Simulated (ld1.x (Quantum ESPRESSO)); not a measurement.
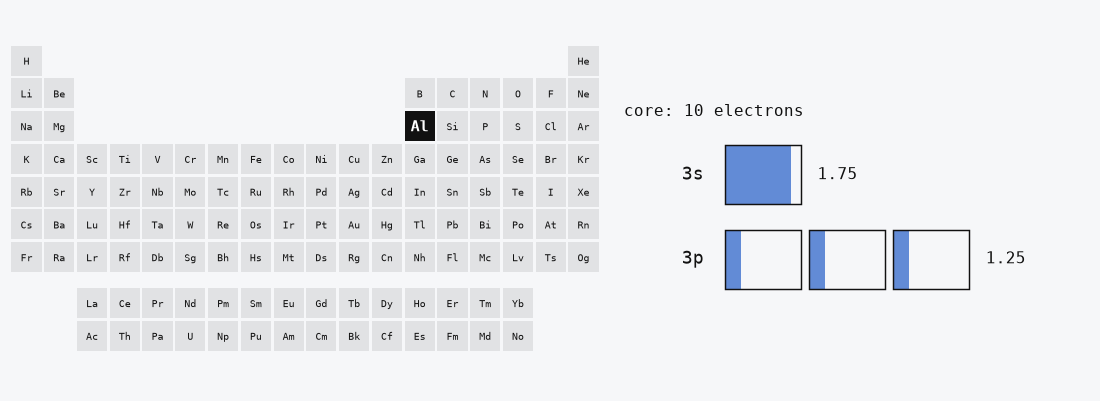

Figure 1. Left, the place of aluminium in the periodic table; right, the valence shells of the reference configuration: a box for each of the 2l + 1 orbitals, shaded by the share of the shell that is filled, with the electron count at the right. The shells are those of the unaltered input.

# Al: pseudopotential generation

System: aluminium (Al, Z = 13), core [Ne], reference valence 3s1.75 3p1.25, valence charge 3. (This line and the method describe the unaltered input from which the odd one was made.)
Method: ultrasoft potential, PBEsol, non-relativistic, made with ld1.x (Quantum ESPRESSO) 7.5.

### Input
```
 &input
   title='Al', zed=13., rel=0, dft='PBESOL', iswitch=3,
   config='[Ne] 3s1.75 3p1.25',
   nld=2, rlderiv=3.25, eminld=-3.0, emaxld=5.0, deld=0.02
 /
 &inputp
   pseudotype=3, tm=.true., lloc=-1, rcloc=1.80,
   nlcc=.true., new_core_ps=.true., rcore=1.05,
   file_pseudopw='Al.UPF', file_wfcaegen='ae.wfc', file_wfcncgen='nc.wfc', file_beta='beta', file_chi='chi', file_wfcusgen='us.wfc'
 /
4
3S  1  0   1.75   0.00  1.80  1.90  0.0
3S  1  0   0.00   2.85  1.90  1.80  0.0
3P  2  1   1.25   0.00  2.45  3.00  0.0
3P  2  1   0.00   4.90  2.45  3.00  0.0
 &test
   configts(1)='3s1.75 3p1.25'
 /
```

Hardware: 1 CPU thread, shared host.

Run as:
```bash
ld1.x < Al.in > Al.out
```

### Output
```
     Program LD1 v.7.5

 %%%%%%%%%%%%%%%%%%%%%%%%%%%%%%%%%%%%%%%%%%%%%%%%%%%%%%%%%%%%%%%%%%%%%%%%%%%%%%
     Error in routine read_psconfig (1):
     rcut or rcutus is wrong
 %%%%%%%%%%%%%%%%%%%%%%%%%%%%%%%%%%%%%%%%%%%%%%%%%%%%%%%%%%%%%%%%%%%%%%%%%%%%%%

     stopping ...
```

### What the run reported

```tsv
quantity	value
outcome	refused by the program
```

### Diagnosis

One thing in this input was made wrong on purpose: rcut and rcutus of 3S swapped. The generator stopped with the message “read_psconfig: rcut or rcutus is wrong”.

Cost: the run behind this lasted 0.53 s of wall time on one thread (processor not recorded).
